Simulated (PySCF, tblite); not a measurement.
# C₅H₇BF₃P: geometry, infrared bands and NMR shifts

What infrared bands and NMR shifts should C₅H₇BF₃P (`FC(F)=C(F)C1(BP)CC1`) show?

Computed with tblite 0.8.0 and PySCF 2.14.0, with density-fitted response routines of our own, on a single molecule in the gas phase. Atoms count from 0, in the outputs and in this text.

**1. The molecule as given**

17 atoms, charge 0, multiplicity 1; geometry from: force field or distance geometry start.

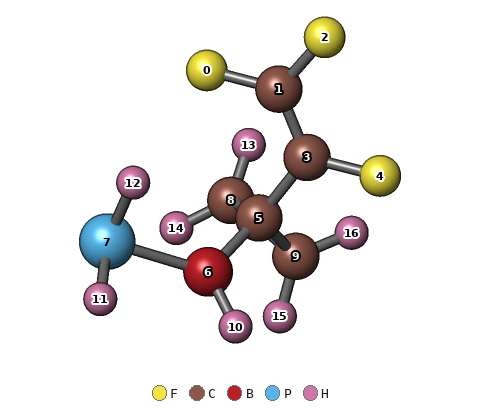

As it starts; fluorine yellow, carbon brown, boron red, phosphorus blue, hydrogen pink, atoms numbered.

**2. Optimising the geometry with GFN2-xTB**

The job: settings as JSON, then the geometry in Å.

```
{"job": {"kind": "relax", "xc": "GFN2-xTB", "basis": "xTB"}, "charge": 0, "multiplicity": 1}
F      0.892400     1.551200    -1.472200
C      1.398100     1.670000    -0.229200
F      2.257900     2.688900     0.059400
C      1.090800     0.788700     0.727800
F      1.597800     0.943600     1.994800
C      0.123500    -0.348000     0.479900
B     -1.435200    -0.084300     0.659600
P     -2.479400     0.587900    -0.806100
C      0.561400    -1.397400    -0.538700
C      0.614900    -1.715900     0.949600
H     -1.921300    -0.160100     1.737600
H     -3.618400     0.941300     0.031000
H     -1.882800     1.903100    -0.756600
H      1.559900    -1.243500    -1.004700
H     -0.267000    -1.912400    -1.071800
H     -0.159500    -2.442800     1.277600
H      1.660000    -1.758300     1.338600
```

Command:

```
$ OMP_NUM_THREADS=1 python probes_run.py task.json out
```

The driver reads the jobs from task.json and runs them one after another.

Output:

```text
step      E/eV     max force
  0    -874.15321    1.528
  1    -874.38166    1.025
  2    -874.57892    0.653
  3    -874.60587    0.469
  4    -874.64370    0.325
  5    -874.65707    0.377
  6    -874.66818    0.236
  7    -874.67549    0.184
  8    -874.68028    0.177
  9    -874.68474    0.166
 10    -874.68951    0.156
 11    -874.69468    0.163
 12    -874.70011    0.181
 13    -874.70613    0.202
 14    -874.71347    0.242
 15    -874.72246    0.222
 16    -874.73191    0.196
 17    -874.73963    0.207
 18    -874.74498    0.188
 19    -874.74948    0.173
 20    -874.75475    0.146
 21    -874.76106    0.192
 22    -874.76694    0.190
 23    -874.77137    0.129
 24    -874.77431    0.164
 25    -874.77649    0.176
 26    -874.77864    0.125
 27    -874.78080    0.085
 28    -874.78175    0.095
 29    -874.78339    0.103
 30    -874.78475    0.092
 31    -874.78624    0.103
 32    -874.78758    0.093
 33    -874.78882    0.077
 34    -874.78974    0.061
 35    -874.79040    0.063
 36    -874.79100    0.070
 37    -874.79173    0.065
 38    -874.79256    0.062
 39    -874.79331    0.054
 40    -874.79394    0.059
 41    -874.79464    0.075
 42    -874.79556    0.087
 43    -874.79665    0.078
 44    -874.79760    0.063
 45    -874.79824    0.047
 46    -874.79873    0.047
 47    -874.79921    0.048
 48    -874.79965    0.050
 49    -874.79995    0.041
 50    -874.80016    0.029
 51    -874.80039    0.035
 52    -874.80070    0.043
 53    -874.80111    0.052
 54    -874.80156    0.059
 55    -874.80198    0.049
 56    -874.80235    0.037
 57    -874.80267    0.047
 58    -874.80298    0.046
 59    -874.80330    0.052
 60    -874.80370    0.047
 61    -874.80414    0.049
 62    -874.80451    0.047
 63    -874.80483    0.041
 64    -874.80513    0.049
 65    -874.80548    0.043
 66    -874.80585    0.042
 67    -874.80615    0.042
 68    -874.80637    0.040
 69    -874.80662    0.041
 70    -874.80705    0.072
 71    -874.80777    0.098
 72    -874.80862    0.093
 73    -874.80924    0.090
 74    -874.80981    0.067
 75    -874.81036    0.068
 76    -874.81131    0.090
 77    -874.81290    0.127
 78    -874.81550    0.137
 79    -874.81840    0.135
 80    -874.82126    0.147
 81    -874.82253    0.195
 82    -874.82659    0.160
 83    -874.82932    0.106
 84    -874.83391    0.153
 85    -874.83731    0.155
 86    -874.83987    0.233
 87    -874.84363    0.173
 88    -874.85368    0.374
 89    -874.86974    0.348
 90    -874.87098    0.646
 91    -874.87482    0.648
 92    -874.83887    1.134
 93    -874.88746    0.323
 94    -874.89593    0.295
 95    -874.89915    0.225
 96    -874.90360    0.224
 97    -874.90875    0.180
 98    -874.92317    0.322
 99    -874.93455    0.243
100    -874.93804    0.376
101    -874.94613    0.221
102    -874.94829    0.112
103    -874.95100    0.104
104    -874.95324    0.104
105    -874.95520    0.098
106    -874.95639    0.092
107    -874.95774    0.088
108    -874.95934    0.112
109    -874.96093    0.093
110    -874.96217    0.085
111    -874.96309    0.083
112    -874.96389    0.074
113    -874.96467    0.066
114    -874.96525    0.058
115    -874.96563    0.054
116    -874.96600    0.063
117    -874.96663    0.060
118    -874.96756    0.066
119    -874.96857    0.079
120    -874.96930    0.082
121    -874.96970    0.055
122    -874.96999    0.048
123    -874.97025    0.042
124    -874.97049    0.045
125    -874.97069    0.046
126    -874.97094    0.041
127    -874.97130    0.045
128    -874.97181    0.062
129    -874.97240    0.092
130    -874.97301    0.095
131    -874.97358    0.063
132    -874.97405    0.044
133    -874.97440    0.042
134    -874.97469    0.058
135    -874.97497    0.048
136    -874.97527    0.034
137    -874.97544    0.025
138    -874.97556    0.030
139    -874.97565    0.026
140    -874.97576    0.026
141    -874.97587    0.027
142    -874.97597    0.021
143    -874.97606    0.030
144    -874.97615    0.028
145    -874.97627    0.025
146    -874.97643    0.040
147    -874.97664    0.046
148    -874.97690    0.054
149    -874.97717    0.043
150    -874.97742    0.040
151    -874.97762    0.033
152    -874.97782    0.029
153    -874.97805    0.031
154    -874.97832    0.036
155    -874.97866    0.045
156    -874.97910    0.055
157    -874.97954    0.059
158    -874.97987    0.044
159    -874.98006    0.029
160    -874.98020    0.026
161    -874.98032    0.023
162    -874.98040    0.033
163    -874.98046    0.019
164    -874.98051    0.013
165    -874.98057    0.013
166    -874.98059    0.012
167    -874.98063    0.011
168    -874.98065    0.009
```

The steps of the relaxation: (not every step is listed)

```tsv
step	energy from step 0 (eV)	largest force (eV/Å)
0	0.0000	1.5276
1	-0.2285	1.0252
2	-0.4257	0.6526
3	-0.4527	0.4685
4	-0.4905	0.3248
5	-0.5039	0.3769
6	-0.5150	0.2364
7	-0.5223	0.1843
8	-0.5271	0.1770
23	-0.6182	0.1291
38	-0.6394	0.0625
53	-0.6479	0.0523
68	-0.6532	0.0396
83	-0.6761	0.1061
98	-0.7700	0.3217
113	-0.8115	0.0659
128	-0.8186	0.0623
143	-0.8229	0.0304
158	-0.8267	0.0444
163	-0.8273	0.0191
164	-0.8273	0.0125
165	-0.8274	0.0133
166	-0.8274	0.0122
167	-0.8274	0.0114
168	-0.8274	0.0088
```

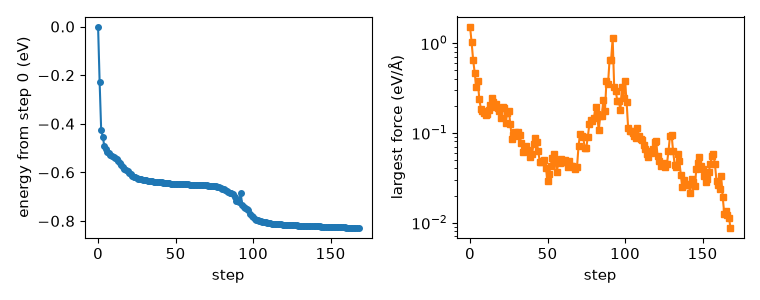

Energy and largest force along the relaxation.

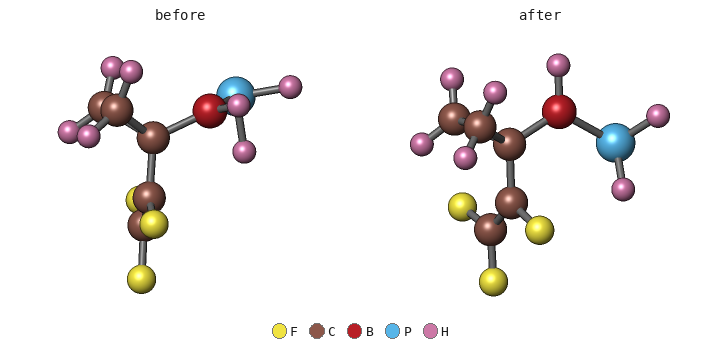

Before and after, at one scale.

Distances of close pairs at the start and the end, largest changes first:

```tsv
bond	before (Å)	after (Å)	change (Å)
P7–H11	1.457	1.379	-0.078
P7–H12	1.445	1.378	-0.067
B6–P7	1.921	1.862	-0.059
C8–C9	1.523	1.479	-0.044
C1–F2	1.364	1.327	-0.037
C9–H16	1.116	1.080	-0.036
C5–B6	1.591	1.557	-0.035
C8–H13	1.113	1.079	-0.034
```

The final coordinates are the input of the step that follows.

**3. Harmonic vibrations with GFN2-xTB**

The job: settings as JSON, then the geometry in Å.

```
{"job": {"kind": "ir", "xc": "GFN2-xTB", "basis": "xTB"}, "charge": 0, "multiplicity": 1}
F      1.502425     1.023383    -1.828079
C      1.451508     1.484894    -0.581776
F      2.132243     2.619202    -0.474775
C      0.814883     0.858094     0.399123
F      0.826716     1.429455     1.627529
C      0.022612    -0.392181     0.281720
B     -1.522303    -0.249015     0.157446
P     -2.340492     1.411462    -0.040338
C      0.730915    -1.569147    -0.379916
C      0.576321    -1.565902     1.091193
H     -2.165837    -1.220778     0.045750
H     -3.487516     1.226302     0.702367
H     -1.679594     2.179739     0.893867
H      1.706178    -1.383889    -0.802325
H      0.122761    -2.240485    -0.964915
H     -0.138564    -2.234768     1.543967
H      1.440746    -1.364334     1.705812
```

Output:

```text
mode    cm-1     km/mol
  1      25.6      0.03
  2      65.9      1.04
  3      79.8      0.16
  4     125.2      0.25
  5     150.1      0.00
  6     203.0     10.62
  7     226.7      1.13
  8     252.3      1.70
  9     276.7      8.31
 10     293.6      5.89
 11     394.4      5.38
 12     432.3      5.27
 13     455.4     16.96
 14     502.6     79.62
 15     517.6      8.13
 16     543.2      1.18
 17     624.0      1.55
 18     704.0     23.86
 19     726.1     59.94
 20     792.3      1.07
 21     808.7      7.66
 22     890.3     11.91
 23     901.6      3.21
 24     951.3     31.41
 25     972.1     41.97
 26    1024.3    129.63
 27    1065.0     28.54
 28    1071.8     11.11
 29    1078.4    195.23
 30    1126.4    164.37
 31    1131.7     22.77
 32    1145.2      5.66
 33    1196.0    205.15
 34    1271.6     64.54
 35    1330.3     38.23
 36    1430.5      1.10
 37    1475.2      1.51
 38    1771.2     71.15
 39    2346.2     64.76
 40    2432.4    107.85
 41    2639.8     86.31
 42    3092.4      8.89
 43    3100.6      6.94
 44    3105.6      8.00
 45    3120.5     24.83
```

The strongest bands and the atoms that carry them (share of the mass-weighted mode):

```tsv
cm⁻¹	km/mol	atoms
503	79.6	H12 34 %, H11 24 %, H10 16 %
1024	129.6	H10 32 %, C3 13 %
1078	195.2	C3 14 %, H10 13 %, B6 11 %
1126	164.4	C3 27 %, H11 18 %, H12 18 %, F4 11 %
1196	205.2	C1 72 %, F0 15 %, F2 11 %
1771	71.2	C1 53 %, C3 44 %
2432	107.8	H12 52 %, H11 44 %
2640	86.3	H10 92 %
```

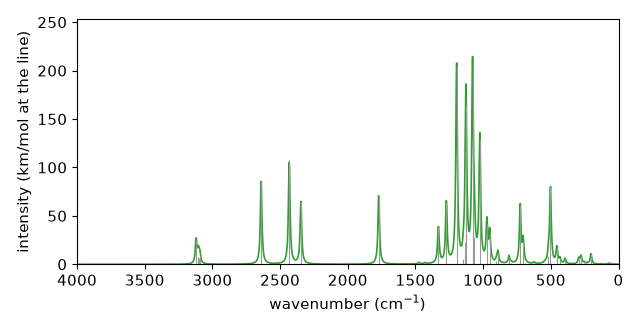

The infrared spectrum from these modes, unscaled. Lines are broadened to a width of 14 cm⁻¹ (Lorentzian).

**4. Nuclear shieldings: PBE0/pcSseg-1**

The job, as its differences from that of step 3:

```diff
@@ -1,2 +1,2 @@
-{"job": {"kind": "ir", "xc": "GFN2-xTB", "basis": "xTB"}, "charge": 0, "multiplicity": 1}
+{"job": {"kind": "nmr", "xc": "PBE0", "basis": "pcSseg-1"}, "charge": 0, "multiplicity": 1}
 F      1.502425     1.023383    -1.828079
```

Level: GIAO PBE0/pcSseg-1 NMR shielding, non-relativistic, gas phase.

Output:

```text
coarse grid: 15744 points
cycle   1  E = -859.4789041073  dE =  1.571e+00  |g| = 7.446e-01  |ddm| = 3.823e+00
cycle   2  E = -859.3667177127  dE =  1.122e-01  |g| = 1.124e+00  |ddm| = 1.317e+00
cycle   3  E = -859.5777129786  dE = -2.110e-01  |g| = 8.152e-02  |ddm| = 8.367e-01
cycle   4  E = -859.5785769214  dE = -8.639e-04  |g| = 5.159e-02  |ddm| = 1.235e-01
cycle   5  E = -859.5790894648  dE = -5.125e-04  |g| = 1.151e-02  |ddm| = 5.794e-02
cycle   6  E = -859.5791121598  dE = -2.269e-05  |g| = 4.510e-03  |ddm| = 1.509e-02
cycle   7  E = -859.5791167853  dE = -4.626e-06  |g| = 1.225e-03  |ddm| = 5.511e-03
final grid: 151592 points
cycle   8  E = -859.6548198549  dE = -5.187e-05  |g| = 9.955e-03  |ddm| = 4.075e-02
cycle   9  E = -859.6547916187  dE =  2.824e-05  |g| = 1.523e-02  |ddm| = 2.408e-02
cycle  10  E = -859.6548435894  dE = -5.197e-05  |g| = 1.412e-03  |ddm| = 1.476e-02
cycle  11  E = -859.6548439854  dE = -3.960e-07  |g| = 4.171e-04  |ddm| = 1.492e-03
cycle  12  E = -859.6548440241  dE = -3.863e-08  |g| = 1.295e-04  |ddm| = 5.198e-04
cycle  13  E = -859.6548440269  dE = -2.844e-09  |g| = 4.345e-05  |ddm| = 1.480e-04
cycle  14  E = -859.6548440273  dE = -3.974e-10  |g| = 8.690e-06  |ddm| = 5.046e-05
converged SCF energy = -859.6548440273

GIAO shielding tensors (ppm)
atom      isotropic    diamagn.    paramagn.     s11        s22        s33       span
  0 F      291.195     476.988    -185.793    256.408    299.481    317.695     61.287
  1 C       19.057     251.699    -232.642    -42.113     42.238     57.047     99.160
  2 F      275.426     470.411    -194.985    253.750    279.881    292.648     38.898
  3 C       43.281     252.245    -208.964      9.296     41.250     79.297     70.001
  4 F      345.488     474.466    -128.979    293.063    362.135    381.266     88.203
  5 C      158.034     254.944     -96.910    106.067    164.018    204.017     97.950
  6 B       10.422     193.779    -183.357    -87.989     -1.675    120.931    208.920
  7 P      510.934     967.974    -457.039    418.801    513.956    600.046    181.245
  8 C      163.736     249.986     -86.250    130.653    176.361    184.195     53.543
  9 C      166.626     253.689     -87.063    135.567    177.280    187.030     51.463
 10 H       23.948      31.178      -7.230     17.378     26.001     28.465     11.087
 11 H       28.871      29.279      -0.408     24.334     25.596     36.683     12.349
 12 H       28.634      30.539      -1.905     22.957     28.978     33.966     11.009
 13 H       30.159      31.281      -1.122     24.702     28.239     37.536     12.834
 14 H       30.246      31.138      -0.892     24.858     26.568     39.312     14.455
 15 H       30.266      31.442      -1.176     24.701     26.561     39.538     14.837
 16 H       30.154      31.191      -1.037     24.612     27.913     37.938     13.326
```

Run time: 36 s. Hardware: 1 thread of Arm Neoverse V1, shared host; peak memory 0.95 GiB.

Shifts follow as δ = σ(reference) − σ, with reference shieldings (ppm) from runs at the same level and on the same kind of geometry: ¹H TMS 31.72, ¹³C TMS 186.9, ¹⁹F CFCl3 170.9, ³¹P H3PO4 318.4, ¹¹B BF3·OEt2 100.1. The references are single molecules in the gas phase, so shifts against H2O, NH3, PH3, H3PO4 or CFCl3 are not on the usual liquid scales and can be off by tens of ppm. Atoms listed in one row are averaged.

```tsv
atoms	environment	σ (ppm)	δ (ppm)	δ scaled to CDCl3
C1	fully substituted alkene carbon	19.1	167.9	161.9
C3	fully substituted alkene carbon	43.3	143.6	138.3
C5	three-membered-ring carbon	158.0	28.9	26.3
C8, C9	three-membered-ring carbon	165.2	21.7	19.3
H10	hydrogen on a boron bonded to C, P	23.95	7.77	–
H11, H12	hydrogen on a phosphorus bonded to B	28.75	2.96	–
H13, H16	hydrogen on a three-membered-ring carbon	30.16	1.56	1.58
H14, H15	hydrogen on a three-membered-ring carbon	30.26	1.46	1.48
F2	vinylic fluorine	275.4	-104.5	–
F0	vinylic fluorine	291.2	-120.2	–
F4	vinylic fluorine	345.5	-174.5	–
B6	boron bonded to C, P, H	10.4	89.6	–
P7	phosphorus bonded to B, 2 H	510.9	-192.6	–
```

The scaled column applies a straight-line fit of computed shieldings to shifts measured in CDCl3, and one for carbons that bear F (root-mean-square error 0.16 ppm for H, 1.9 ppm for C).

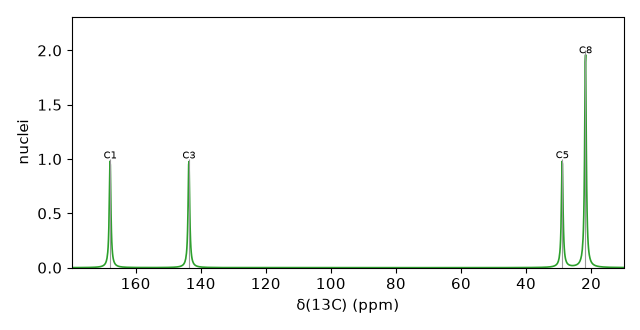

¹³C lines at the computed shifts, without couplings. Lines are broadened to a width of 0.58 ppm (Lorentzian).

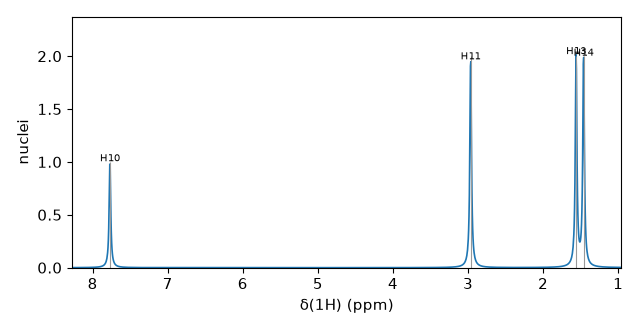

¹H lines at the computed shifts, without couplings. Lines are broadened to a width of 0.03 ppm (Lorentzian).

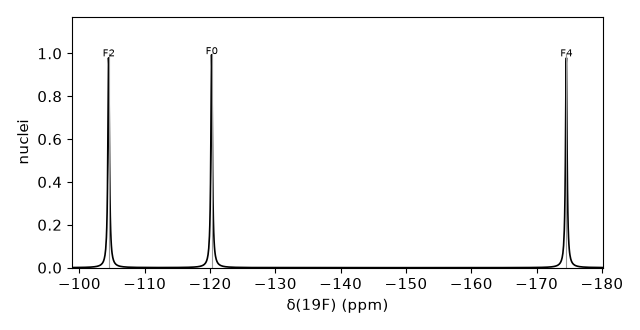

¹⁹F lines at the computed shifts, without couplings. Lines are broadened to a width of 0.28 ppm (Lorentzian).

Charges from the same density, by scheme (e):

```tsv
atoms	Mulliken	IAO	Hirshfeld	ESP fit
F0	-0.24	-0.24	-0.06	-0.17
C1	0.57	0.50	0.14	0.41
F2	-0.24	-0.24	-0.07	-0.16
C3	0.15	0.18	0.04	-0.02
F4	-0.27	-0.27	-0.08	-0.17
C5	-0.58	-0.13	-0.08	0.04
B6	0.23	-0.08	0.08	0.12
P7	-0.12	0.12	0.01	-0.34
C8, C9	-0.12	-0.25	-0.07	-0.29
```

Mulliken charges:

F0 -0.24; C1 0.57; F2 -0.24; C3 0.15; F4 -0.27; C5 -0.58; B6 0.23; P7 -0.12; C8 -0.11; C9 -0.13; H10 0.04; H11 0.06; H12 0.07; H13 0.14; H14 0.14; H15 0.14; H16 0.15

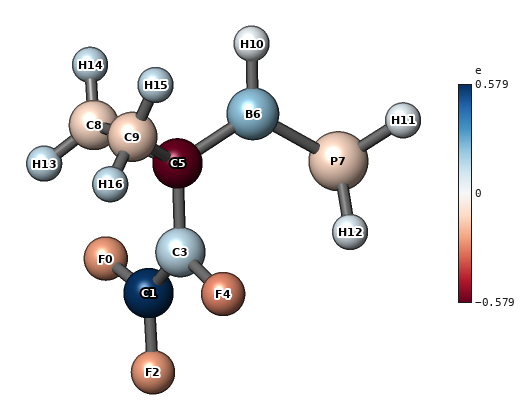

Mulliken charges, as colours on the atoms.

Mayer bond orders: F0–C1 1.01, C1–F2 1.01, C1–C3 1.74, C3–F4 0.93, C3–C5 1.03, C5–B6 0.93, B6–P7 1.23, C5–C8 0.91, C8–C9 1.00, C9–C5 0.88.

Ring of atoms C5, C8, C9: NICS(0) -42.1, NICS(1) -7.2, NICS(1)zz -21.9 ppm (means of both faces).

In rings of three or four atoms NICS is ruled by the nearby σ bonds, so it says little on aromaticity.

**5. Summary of results**

```
                                                               quantity                         value
                              strongest single infrared mode (GFN2-xTB)         1196 cm⁻¹, 205 km/mol
                                           zero-point energy (GFN2-xTB)                 68.4 kcal/mol
¹³C shifts against TMS (PBE0/pcSseg-1, means over atoms taken as alike)  167.9, 143.6, 28.9, 21.7 ppm
 ¹H shifts against TMS (PBE0/pcSseg-1, means over atoms taken as alike)    7.77, 2.96, 1.56, 1.46 ppm
                               ¹⁹F shifts against CFCl3 (PBE0/pcSseg-1)    -104.5, -120.2, -174.5 ppm
                            ¹¹B shifts against BF3·OEt2 (PBE0/pcSseg-1)                      89.6 ppm
                               ³¹P shifts against H3PO4 (PBE0/pcSseg-1)                    -192.6 ppm
```

**Reading.** Relaxing lowered the energy by 0.827 eV in 168 steps; the close pair that moved most is P7–H11, from 1.457 to 1.379 Å. No mode is imaginary among the 45: a minimum at this level. The strongest single mode, at 1196 cm⁻¹, moves mainly C1. Unscaled tight-binding wavenumbers are off by several per cent, some by more. Its intensities can rank the bands wrongly. At PBE0/pcSseg-1: Shielding is most anisotropic at B6 (span 209 ppm, paramagnetic term -183 ppm).
